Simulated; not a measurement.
# A ladder of settings on 1T-PtSe2, 1 layer, Te on Se sites (48 atoms), part 2 of 2

One fixed geometry of 1T-PtSe2, 1 layer, Te on Se sites (48 atoms) is solved on a ladder of settings. A setting counts as converged where the r.m.s. difference of forces stays under 1 % of the r.m.s. force.

Kohn-Sham DFT, PBE, PAW (set soft_2, large core), plane waves.

The cell: 16 Pt, 25 Se and 7 Te. Only the Γ point is sampled, in a cell whose shortest periodic width is 13 Å. No spin–orbit coupling is included.

So far. Step 4 (Cutoff 300 eV): Forces differ from the reference by 21 meV/Å r.m.s., 2.5 % of their size, over a tolerance of 1 %; the energy by +84 meV/atom. The setting is coarser than the default on purpose. Step 5 (Functional PBEsol): Forces differ from the reference by 228 meV/Å r.m.s., 28 % of their size; the gap by -0.022 eV.

## Step 6: Cutoff 250 eV

The basis is cut, and this run measures the price in accuracy. It goes from 420 to 250 eV.

This step: Kohn-Sham DFT, PBE, PAW (set soft_2, large core), plane waves.

The input, input.yaml:

```yaml
crystal:
  lattice:
    - [14.92, 0.0, 0.0]
    - [-7.46, 12.9211, 0.0]
    - [0.0, 0.0, 14.6]
  atoms:
    [... the 48 atom lines of step 2 ...]
kpoints:
  mp_grid: { grid: [1, 1, 1] }
hamiltonian:
  xc: pbe
  pseudopotentials: { kind: paw, core: large }
scf:
  occupations: { method: gaussian, width: 0.025 }
output:
  forces: true
  populations: true
  dos:
    method: { smearing: { sigma: 0.15 } }
    de: 0.1
    projected:
      site_lists:
        Pt: [Pt]
        Se: [Se]
        Te: [Te]
        layer_1: [0, 1, 2, 3, 4, 5, 6, 7, 8, 9, 10, 11, 12, 13, 14, 15, 16, 17, 18, 19, 20, 21, 22, 23, 24, 25, 26, 27, 28, 29, 30, 31, 32, 33, 34, 35, 36, 37, 38, 39, 40, 41, 42, 43, 44, 45, 46, 47]
  eigenvalues: true
basis:
  ecutwfc: "250 eV"
```

Run with:

```bash
$ dft run input.yaml --threads 4 --pin off --max-ram 8192MiB --backend cpu --events-out ev --progress --plain --runs-dir out
```

Numbers of over 12 decimals in the logs are rounded to 6 here.

Log:

```text
[...]
Crystal: 48 atoms, lattice volume = 2814.629 Å³
Basis set: ecut = 250 eV, 25195 PW (Γ), exchange–correlation on 160×160×160 points (8 copies of the dense FFT grid, shifted against one another)
Bands: 288, of which v1, the nominal top of the filled ones, is band 240 counted from 1 (239 counted from 0)
Symmetry: 1 space group operations
[...]
k-points: 1
[...]
SCF iter   1: F=—  HF=-299434.859890 eV  |F-HF|=—  |Δ(HF+E_count)|=         —  Δρ=5.25e-2  dr2=8.29e1  ethr=3.10e-3  ⟨swp⟩=8.0  Hψ=1409  notcnv=0  defer=12
[...]
SCF iter  14: F=-299418.595053 eV  HF=-299418.595053 eV  |F-HF|=4.84e-8  |Δ(HF+E_count)|=   7.12e-8  Δρ=1.27e-6  dr2=6.10e-8  ethr=2.08e-11  ⟨swp⟩=15.0  Hψ=1643  notcnv=0
SCF 1 converged in 14 iterations: F = -299418.595053 eV  dr2 = 6.10e-8
[...]
SCF converged after 14 iterations
Free energy (F): -299418.595053 eV
[...]
Internal energy: -299418.595053 eV  (E = F + TS)
E sigma→0 (E₀):  -299418.595053 eV
Fermi energy:    0.975893 eV
[...]
--- Forces (eV/Å), atoms counted from 1 ---
  atom   1  Pt    -0.46808086     0.34317171     0.51803276
  atom   2  Se    -0.45822559    -0.68670167     0.45568699
  atom   3  Se     0.12094956    -1.36110578    -1.24221613
  atom   4  Pt     0.47597613    -1.07316553    -0.38310487
  atom   5  Te    -0.47058972    -0.68615944     2.91796408
  atom   6  Se    -0.39136991     0.01152261    -0.47101576
  atom   7  Pt    -0.85763862     0.87882468    -1.09293584
  atom   8  Se    -0.10960421     0.04071492    -0.10224883
  atom   9  Se    -0.30067524     0.26820986    -0.42925074
  atom  10  Pt     0.05413519     0.16136024    -0.26569490
  atom  11  Se    -0.12586042     0.03279612     0.59973671
  atom  12  Se    -0.06503622    -0.05733060    -0.03586183
  atom  13  Pt    -1.34334410    -0.80826250     0.15482460
  atom  14  Se    -0.06622976     0.10040332     0.57582743
[...]
atom  47  Se    -0.11881845     0.65960714     0.09388846
  atom  48  Se     0.55790825    -0.04527395    -0.16919277
  max |Σ_I F_I| component: 8.29e-5 eV/Å
--- Band table (eV) ---
[...]
--- Löwdin populations: 48 sites ---
  site symbol       q [e]
     0     Pt     17.3815
     1     Se      6.2720
     2     Se      6.2232
[...]
47     Se      6.1937
  spilling = 0.007766 (of n_electrons = 480.000000)
```

Run time: 20 s. Hardware: 4 threads of Arm Neoverse V1, shared host; peak memory 1.5 GiB.

Forces differ from the reference by 45 meV/Å r.m.s., 5.5 % of their size, far over a tolerance of 1 %; the energy by +708 meV/atom and the gap by -0.024 eV. The setting is coarser than the default on purpose.

## Step 7: Other settings

Changed here: basis.ecutwfc = "18.4 Ry" and scf.occupations.method = "methfessel_paxton".

input.yaml, the sections that differ from step 6:

```yaml
scf:
  occupations: { method: methfessel_paxton, width: 0.025 }
output:
  forces: true
  populations: intrinsic
  dos:
    method: { smearing: { sigma: 0.1 } }
    de: 0.1
    projected:
      site_lists:
        Pt: [Pt]
        Se: [Se]
        Te: [Te]
        layer_1: [0, 1, 2, 3, 4, 5, 6, 7, 8, 9, 10, 11, 12, 13, 14, 15, 16, 17, 18, 19, 20, 21, 22, 23, 24, 25, 26, 27, 28, 29, 30, 31, 32, 33, 34, 35, 36, 37, 38, 39, 40, 41, 42, 43, 44, 45, 46, 47]
  eigenvalues: true
basis:
  ecutwfc: "18.4 Ry"
# crystal, kpoints, hamiltonian: as in step 6
```

Log:

```text
[...]
Crystal: 48 atoms, lattice volume = 2814.629 Å³
Basis set: ecut = 250.344753 eV, 25267 PW (Γ), exchange–correlation on 160×160×160 points (8 copies of the dense FFT grid, shifted against one another)
Bands: 288, of which v1, the nominal top of the filled ones, is band 240 counted from 1 (239 counted from 0)
Symmetry: 1 space group operations
[...]
k-points: 1
[...]
SCF iter   1: F=—  HF=-299435.397313 eV  |F-HF|=—  |Δ(HF+E_count)|=         —  Δρ=5.22e-2  dr2=8.16e1  ethr=3.10e-3  ⟨swp⟩=9.0  Hψ=1539  notcnv=0  defer=12
[...]
SCF iter  14: F=-299419.220209 eV  HF=-299419.220209 eV  |F-HF|=5.20e-8  |Δ(HF+E_count)|=   4.80e-8  S|Δr|=    0.00e0  Δρ=1.17e-6  dr2=5.29e-8  ethr=2.08e-11  ⟨swp⟩=15.0  Hψ=1688  notcnv=0
SCF 1 converged in 14 iterations: F = -299419.220209 eV  dr2 = 5.29e-8
[...]
SCF converged after 14 iterations
Stability not checked: this state was not tested for a lower state beside it, because cold or Methfessel-Paxton smearing, or corrected tetrahedra, fill the levels in a way that the test cannot read (fill_not_monotonic; see scf.lower_state_search)
Free energy (F): -299419.220209 eV
[...]
Internal energy: -299419.220209 eV  (E = F + TS)
E sigma→0 (E₀):  -299419.220209 eV
Fermi energy:    0.976110 eV
Step filling:    the computed levels leave a gap of 0.9697 eV = 38.8 smearing widths at the electron count; against every level under it full and every level over it empty, smearing changes F+E_penalty+E_count by +6.39e-163 meV and its σ→0 estimate by -1.20e-160 meV
[...]
--- Forces (eV/Å), atoms counted from 1 ---
  atom   1  Pt    -0.46901082     0.34401566     0.51846798
  atom   2  Se    -0.45811803    -0.68710200     0.45630289
  atom   3  Se     0.12119923    -1.36096797    -1.24290306
  atom   4  Pt     0.47687902    -1.07461776    -0.38712019
  atom   5  Te    -0.46946044    -0.68851362     2.92913788
  atom   6  Se    -0.39165171     0.01190565    -0.47153517
  atom   7  Pt    -0.85913053     0.87987475    -1.09746722
  atom   8  Se    -0.10952621     0.04065385    -0.10148384
  atom   9  Se    -0.30030309     0.26767614    -0.42944187
  atom  10  Pt     0.05389628     0.16205651    -0.26620021
  atom  11  Se    -0.12618910     0.03289316     0.60014909
  atom  12  Se    -0.06491279    -0.05734388    -0.03644286
  atom  13  Pt    -1.34552139    -0.80983729     0.15894744
  atom  14  Se    -0.06582587     0.10045915     0.57643009
[...]
atom  47  Se    -0.11879145     0.65963227     0.09418532
  atom  48  Se     0.55857562    -0.04539413    -0.17004988
  max |Σ_I F_I| component: 1.11e-4 eV/Å
--- Band table (eV) ---
[...]
--- intrinsic populations: 48 sites ---
  site symbol       q [e]
     0     Pt     17.4384
     1     Se      6.3573
     2     Se      6.3064
[...]
47     Se      6.2749
  spilling = -0.000000 (of n_electrons = 480.000000)
```

Run time: 21 s. Hardware: 4 threads; peak memory 1.5 GiB.

Forces differ from the reference by 43 meV/Å r.m.s., 5.2 % of their size, far over a tolerance of 1 %; the energy by +695 meV/atom and the gap by -0.022 eV.

## Step 8: Cost against change

Each row is set against the plane-wave reference (Kohn-Sham DFT, PBE, PAW (set soft_2, large core), plane waves; r.m.s. force component 0.828 eV/Å). Energies are set beside the reference only for runs with its functional, potentials and electron count. Times are for 4 threads of Arm Neoverse V1, shared host. The reference's time includes grids, which some other runs skip.

```tsv
run	Δ force, r.m.s. (meV/Å)	share of r.m.s. force (%)	Δ energy (meV/atom)	Δ gap (eV)	cycles	time	host memory (GiB)
reference	-	-	-	-	15	48 s	2.7
dispersion D3(BJ)	36.1	4.36	-	0	15	41 s	2.7
cutoff 300 eV	21.0	2.54	84.2	-0.0041	14	25 s	1.9
functional PBEsol	228	27.5	-	-0.0223	15	38 s	2.7
cutoff 250 eV	45.4	5.49	708	-0.0242	14	20 s	1.5
basis.ecutwfc = "18.4 Ry" and scf.occupations.method = "methfessel_paxton"	42.8	5.17	695	-0.0225	14	21 s	1.5
```

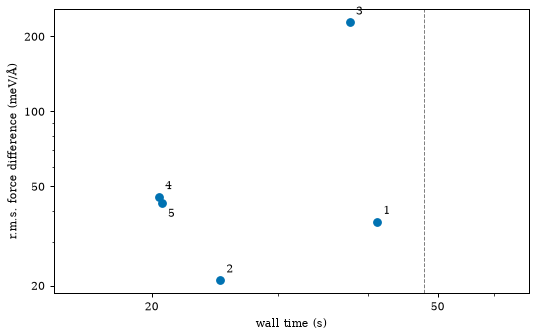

Force difference from the reference against wall time; the dashed line marks the reference's time. Points: 1 dispersion D3(BJ); 2 cutoff 300 eV; 3 functional PBEsol; 4 cutoff 250 eV; 5 basis.ecutwfc = "18.4 Ry" and scf.occupations.method = "methfessel_paxton".

## Step 9: What the reference run shows

The comparisons rest on this run, so its electronic structure is set out here.

Length of the force by element:

```tsv
element	coordination	atoms	mean length of the force (eV/Å)	spread	least	most
Pt	all	16	1.10	0.471	0.277	1.96
Se	all	25	0.682	0.368	0.0971	1.87
Te	all	7	2.94	0.234	2.61	3.28
```

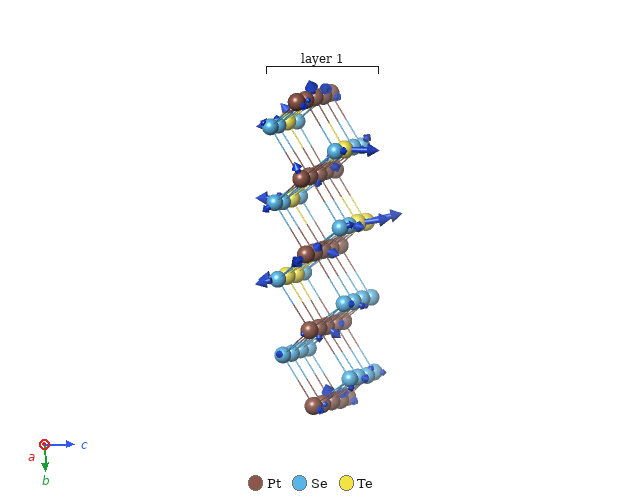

Forces as arrows; the longest in the cell is 3.28 eV/Å. Some periodic images of atoms are drawn too.

Intrinsic-atomic-orbital charges by element:

```tsv
element	coordination	atoms	mean charge (e)	spread	least	most
Pt	all	16	0.490	0.072	0.328	0.576
Se	all	25	-0.320	0.0326	-0.386	-0.264
Te	all	7	0.022	0.0249	-0.006	0.0633
```

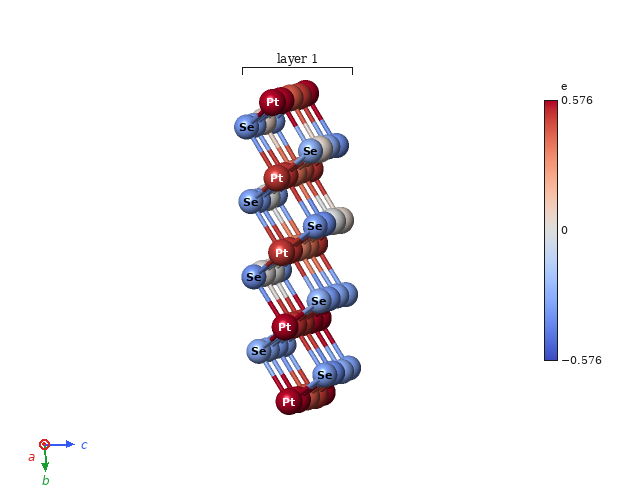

Atoms coloured by intrinsic-atomic-orbital charge. Some periodic images of atoms are drawn too.

Charge against the make-up of the first shell:

```tsv
Se neighbours of Pt	atoms	mean charge (e)
2	1	0.328
3	2	0.384
4	2	0.446
5	7	0.509
6	4	0.573
```

By region:

```tsv
region	atoms	mean length of the force (eV/Å)	net charge (e)
layer 1	48	1.15	0
```

Density of states as counts of states in windows of 1 eV (from the Fermi level), total and the larger projections:

```tsv
from (eV)	to (eV)	total	layer 1	Pt d	Se p	Te p	Se s
-14	-13	30.3	30.3	2.6	0.5	0.2	25.8
-13	-12	11.6	11.6	1.1	0.1	0.1	6.5
-12	-11	8.4	8.4	1.0	0.1	0.1	0.4
-11	-8	0.0	0.0	0.0	0.0	0.0	0.0
-8	-7	5.8	5.8	1.5	2.1	1.0	0.1
-7	-6	26.8	26.5	11.6	8.7	3.5	0.5
-6	-5	57.9	57.3	29.4	20.3	4.0	1.5
-5	-4	55.9	55.3	31.4	17.4	3.7	1.4
-4	-3	40.6	40.3	34.2	3.0	0.8	0.7
-3	-2	45.9	45.1	14.6	22.8	5.3	0.8
-2	-1	37.0	36.3	10.1	21.7	4.0	0.2
-1	0	18.1	17.8	1.5	11.1	5.1	0.0
0	1	23.3	22.3	7.3	11.3	2.7	0.8
1	2	25.9	25.2	7.2	14.0	3.1	0.6
2	3	14.9	14.5	3.7	6.1	4.4	0.1
3	4	7.8	5.0	0.2	1.2	0.5	0.3
```

The curve was stored every 0.10 eV, coarse against its broadening of 0.08 eV, so these counts are rough.

Between -26 and -14 eV lie 14 more states.

The stored curve holds about 352 of the 480 electrons; the rest, give or take the few that broadening carries across the Fermi level, lie in deeper levels below its range.

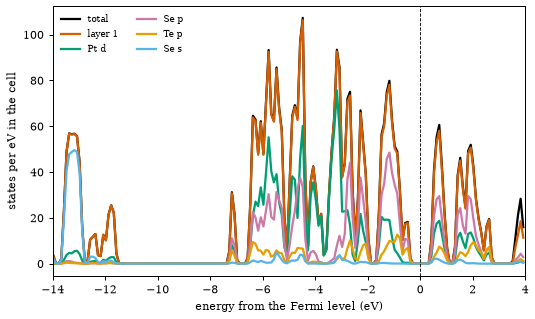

Total and projected density of states, with the broadening of the input.

The levels nearest the highest filled one (over half full), pooled over k-points and spins:

```tsv
level less the highest filled one (eV)	occupation
-0.376	2
-0.366	2
-0.311	2
-0.251	2
-0.0531	2
0	2
0.992	0
1.03	0
1.09	0
1.10	0
1.12	0
1.19	0
```

Planar average of the electrostatic potential energy along the normal, with the Fermi level as zero, after a running mean with a triangular window 4 Å wide at its base:

```tsv
height (Å)	potential energy (eV)
0.0	4.75
0.6	4.75
1.2	4.74
1.8	4.74
2.3	4.73
2.9	4.67
3.5	4.37
4.1	3.24
4.7	0.94
5.3	-2.41
5.8	-6.18
6.4	-9.02
7.0	-10.68
7.4	-10.88
8.0	-9.57
8.6	-7.03
9.2	-3.35
9.8	0.25
10.4	2.83
10.9	4.24
11.5	4.66
12.1	4.74
12.7	4.75
13.3	4.75
13.9	4.75
14.5	4.75
```

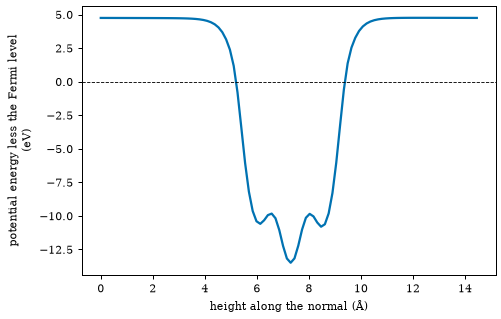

Planar average of the electrostatic potential energy; the dashed line is the Fermi level.

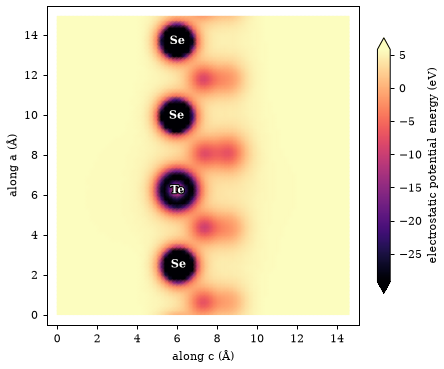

Electrostatic potential energy in the ca plane at fractional y = 0.080, with atoms of Se and Te within 0.2 Å of it. With pseudopotentials it is smooth inside the atoms' cores, unlike the true potential.

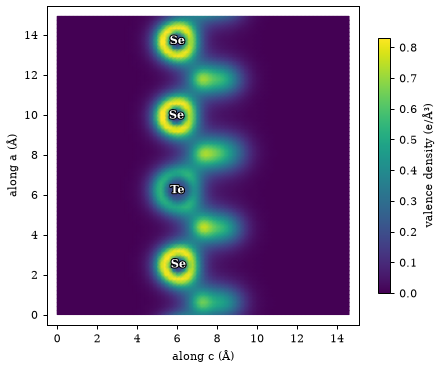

Valence density in the ca plane at fractional y = 0.080, with atoms of Se and Te within 0.2 Å of it. It is the smooth field of the valence electrons, not physical close to the nuclei.

Mean intrinsic-atomic-orbital charges: Pt +0.49, Se -0.32, Te +0.02 e. The charge on Pt changes by +0.062 e for each Se neighbour that takes the place of another kind, on average. The largest share in the top eV of filled states is Se p (61 % of the projected weight), and in the lowest eV of empty states Se p (52 % of the projected weight). The potential stands 5.25 eV above the highest filled level over the upper face and 5.24 eV under the lower one, a reading of the ionisation potential at this level on the run's k-points.

## Step 10: Structure statistics

Bonds and neighbours are counted at the geometry of the runs.

Normalised to the volume that the atoms fill. Pair distribution functions g(r), in bins of 0.2 Å:

```tsv
r (Å)	total	Se-Se	Se-Pt	Se-Te	Pt-Pt	Pt-Te	Te-Te
2.40	1.27	0.00	3.24	0.00	0.00	1.57	0.00
2.60	3.46	0.00	7.45	0.00	0.00	9.00	0.00
2.80	0.00	0.00	0.00	0.00	0.00	0.00	0.00
3.00	0.00	0.00	0.00	0.00	0.00	0.00	0.00
3.20	0.00	0.00	0.00	0.00	0.00	0.00	0.00
3.40	1.31	3.03	0.00	2.70	0.00	0.00	3.87
3.60	0.46	0.59	0.00	1.06	1.25	0.00	0.00
3.80	2.76	4.27	0.00	3.66	8.45	0.00	5.25
4.00	0.00	0.00	0.00	0.00	0.00	0.00	0.00
4.20	0.00	0.00	0.00	0.00	0.00	0.00	0.00
4.40	0.80	0.00	1.84	0.00	0.00	1.60	0.00
4.60	0.68	0.00	1.49	0.00	0.00	1.73	0.00
4.80	0.00	0.00	0.00	0.00	0.00	0.00	0.00
5.00	0.58	1.32	0.00	1.22	0.00	0.00	1.73
5.20	0.01	0.04	0.00	0.00	0.00	0.00	0.00
5.40	0.00	0.00	0.00	0.00	0.00	0.00	0.00
5.60	0.00	0.00	0.00	0.00	0.00	0.00	0.00
5.80	1.73	0.00	3.92	0.00	0.00	3.85	0.00
6.00	0.02	0.00	0.03	0.00	0.00	0.09	0.00
6.20	0.65	1.44	0.00	1.63	0.00	0.00	0.75
6.40	1.10	1.64	0.00	1.88	3.03	0.00	1.42
6.60	0.09	0.16	0.00	0.14	0.20	0.00	0.00
6.80	0.00	0.00	0.00	0.00	0.00	0.00	0.00
7.00	0.00	0.00	0.00	0.00	0.00	0.00	0.00
7.20	0.00	0.00	0.00	0.00	0.00	0.00	0.00
7.40	0.74	1.06	0.00	1.18	2.32	0.00	0.53
7.60	0.07	0.10	0.00	0.22	0.10	0.00	0.00
7.80	0.80	0.00	1.81	0.00	0.00	1.72	0.00
```

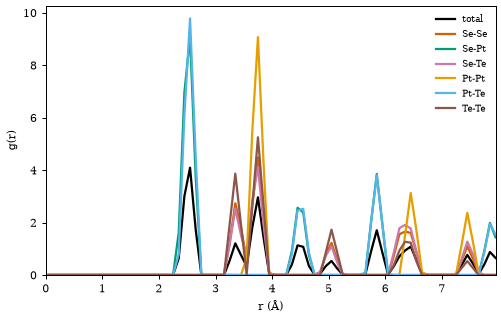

Pair distribution functions, lightly smoothed.

Bonds by pair of elements; cutoffs follow the first minimum of g(r), held within bounds set by covalent radii, and pairs that aren't listed don't count as bonded:

```tsv
pair A-B	cutoff (Å)	bonds	mean length (Å)	spread (Å)	shortest (Å)	B about A	A about B
Se-Pt	3	75	2.52	0.029	2.40	3	4.69
Pt-Te	3.21	21	2.52	0.02	2.49	1.31	3
```

How many atoms have how many bonded neighbours:

```tsv
element	mean	3	6
Pt	6	0	16
Se	3	25	0
Te	3	7	0
```

Bond angles, per cent of each kind in bins of 5°:

```tsv
angle (°)	Se-Pt-Se	Se-Pt-Te	Pt-Se-Pt	Pt-Te-Pt	Te-Pt-Te
80–85	30.9	32.5	0.0	0.0	42.9
85–90	9.4	6.5	0.0	0.0	0.0
90–95	8.1	11.7	24.0	14.3	14.3
95–100	31.5	29.9	76.0	85.7	21.4
100–105	0.0	0.0	0.0	0.0	0.0
105–110	0.0	0.0	0.0	0.0	0.0
110–115	0.0	0.0	0.0	0.0	0.0
115–120	0.0	0.0	0.0	0.0	0.0
120–125	0.0	0.0	0.0	0.0	0.0
125–130	0.0	0.0	0.0	0.0	0.0
130–135	0.0	0.0	0.0	0.0	0.0
135–140	0.0	0.0	0.0	0.0	0.0
140–145	0.0	0.0	0.0	0.0	0.0
145–150	0.0	0.0	0.0	0.0	0.0
150–155	0.0	0.0	0.0	0.0	0.0
155–160	0.0	0.0	0.0	0.0	0.0
160–165	0.0	0.0	0.0	0.0	0.0
165–170	0.0	0.0	0.0	0.0	0.0
170–175	0.0	0.0	0.0	0.0	0.0
175–180	20.1	19.5	0.0	0.0	21.4
```

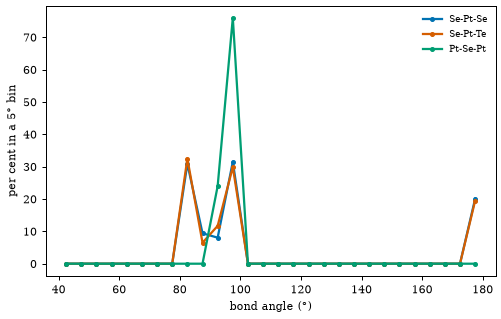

Distributions of the most common bond angles.

Bond angles (no mean is given where the spread exceeds 20°):

```tsv
angle	count	mean (°)	spread (°)
Se-Pt-Se	149	-	-
Se-Pt-Te	77	-	-
Pt-Se-Pt	75	95.7	1
Pt-Te-Pt	21	95.7	0.9
Te-Pt-Te	14	-	-
```

For some of the pairs, g(r) has its first main peak near 2.51 Å (Se-Pt), 3.73 Å (Pt-Pt) and 2.52 Å (Pt-Te). Counting bonds as in the table, all Pt atoms have 6, all Se atoms have 3 and all Te atoms have 3 bonded neighbours.

Local excerpt of 13 atoms (numbers count through the whole input) about Pt31, whose charge lies farthest from its element's mean; x, y, z are measured from there.

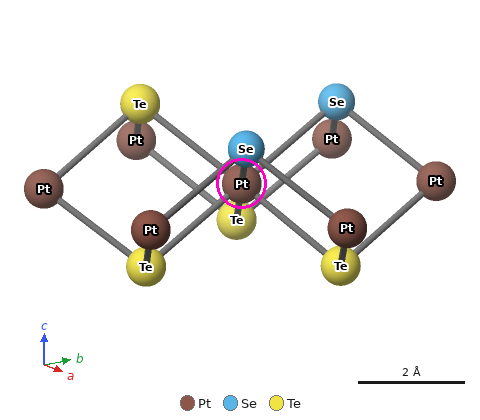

The atoms of the table, within 3.8 Å (arrows a, b, c point along x, y, z); some may hide others; the central atom is ringed.

```tsv
atom	x	y	z	distance (Å)	bonds	intrinsic-atomic-orbital charge (e)	Fx	Fy	Fz (eV/Å)
Pt31	0.00	0.00	0.00	0.00	6	0.33	0.60	0.36	1.19
Se29	1.84	-1.07	1.27	2.48	3	-0.38	0.66	0.11	1.19
Te21	-1.85	1.06	-1.31	2.51	3	0.00	-0.16	0.46	-3.24
Se32	-0.04	2.16	1.29	2.52	3	-0.35	0.04	0.35	0.71
Te18	-0.01	-2.15	-1.32	2.52	3	0.00	-0.17	-0.03	-3.05
Te33	1.87	1.04	-1.34	2.52	3	0.02	0.19	0.70	-2.60
Te17	-1.90	-1.08	1.29	2.54	3	-0.01	0.03	-0.38	2.76
Pt46	1.81	3.23	-0.01	3.70	6	0.52	0.10	0.75	0.07
Pt28	1.84	-3.23	0.00	3.72	6	0.38	0.38	0.73	-0.02
Pt43	3.73	0.01	-0.01	3.73	6	0.51	0.90	-0.55	0.46
Pt34	-1.90	3.24	-0.04	3.75	6	0.51	0.41	0.76	1.03
Pt19	-3.76	0.01	-0.02	3.76	6	0.39	-0.54	0.38	-0.88
Pt16	-1.89	-3.26	-0.06	3.77	6	0.45	-0.62	-0.37	0.97
```

The column of bonds counts only the pairs Se-Pt within 3.00 Å, Pt-Te within 3.21 Å; other neighbours, such as metal atoms beside each other in a compound, aren't counted, and periodic images can show an atom twice.

## Step 11: Outcome

| Quantity | Value |
| --- | --- |
| free energy per atom | -6238.5950 eV/atom |
| r.m.s. force component | 0.8278 eV/Å |
| gap (highest filled to lowest empty level) | 0.9922 eV |
| potential in mid-vacuum, over the Fermi level | 4.75 eV |
| wall time of the 6 DFT runs | 3.2 min |

In words: No finished run tests a higher cutoff or a denser k-mesh on its own, so convergence there is open. Of the numerical variants, cutoff 300 eV (2.5 %), basis.ecutwfc = "18.4 Ry" and scf.occupations.method = "methfessel_paxton" (5.2 %) and cutoff 250 eV (5.5 %) lie over 1 %. Among the changes of functional, dispersion, potentials or spin set against this reference, functional PBEsol moves the forces most, by 228 meV/Å r.m.s. (28 %).

Filled and empty levels are parted by 0.992 eV at Γ alone; the mesh holds the band edges only if they fold onto it, so the gap at this level can be narrower or closed. The potential stands 5.25 eV above the highest filled level over the upper face and 5.24 eV under the lower one, a reading of the ionisation potential at this level on the run's k-points. Counting bonds as in the table, all Pt atoms have 6, all Se atoms have 3 and all Te atoms have 3 bonded neighbours.

What to keep in mind: The geometry was built by rule, was displaced at random and isn't relaxed at this level: its force components are 0.83 eV/Å r.m.s.

[Logs are printed without paths, hosts, clocks, repeated set-up lines and the standing remarks that a program may print on its own settings, such as how far it seeks lower states.]

[Hosts, paths, dates, database ids (printed as entryN), source tags and the programs' standing remarks are cut or masked in the printed files.]
